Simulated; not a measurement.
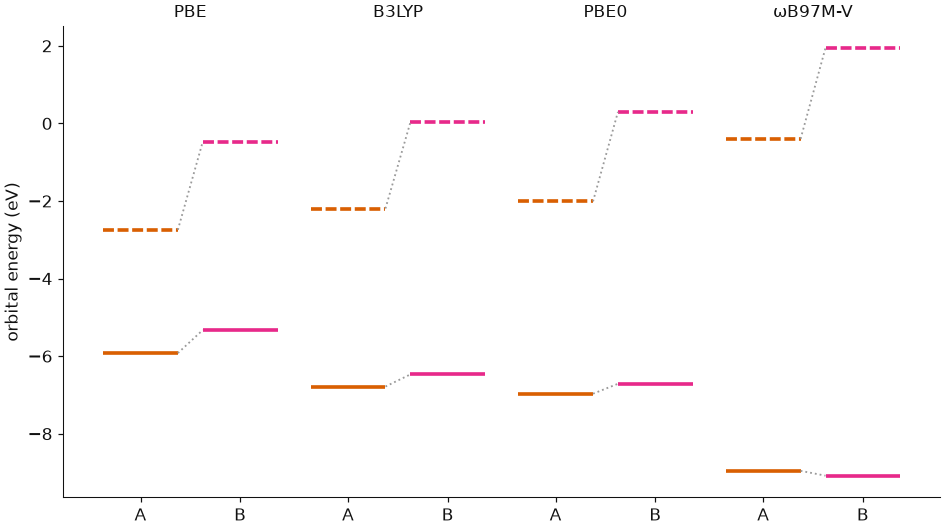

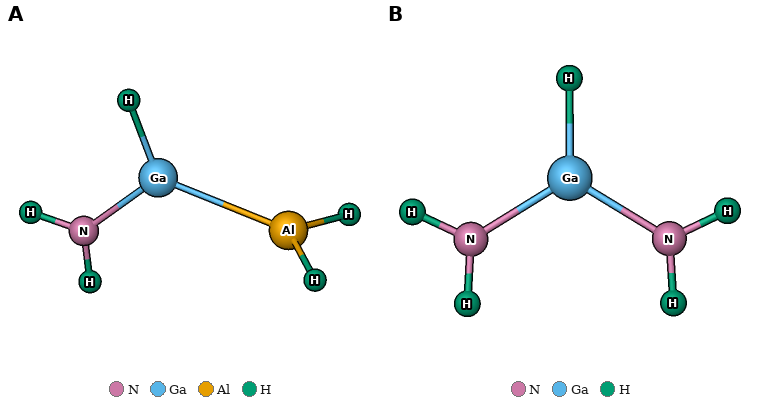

One change: A, GaAlNH₅ (SMILES [NH2][GaH][AlH2]), becomes B, GaN₂H₅ (SMILES [NH2][GaH][NH2]). AlH₂ on Ga is replaced by NH₂. HOMO (solid) and LUMO (dashed) computed in def2-TZVPP at PBE0-D4/def2-TZVP geometries, both minima by their frequencies, gas phase. Empty levels above zero depend strongly on the basis.

**What does the change do to HOMO and LUMO?**

PBE: the HOMO rises by 0.60 eV, the LUMO rises by 2.27 eV, and the separation goes from 3.18 to 4.86 eV. B3LYP: the HOMO rises by 0.31 eV, the LUMO rises by 2.22 eV, and the separation goes from 4.59 to 6.50 eV. PBE0: the HOMO rises by 0.26 eV, the LUMO rises by 2.31 eV, and the separation goes from 4.96 to 7.01 eV. ωB97M-V: the HOMO falls by 0.12 eV, the LUMO rises by 2.35 eV, and the separation goes from 8.56 to 11.03 eV.

**Do the functionals agree on the effect?**

Not on every direction; the HOMO shift lies between −0.12 and 0.60 eV and the LUMO shift between 2.22 and 2.35 eV, while the separations themselves differ by up to 6.2 eV between functionals.
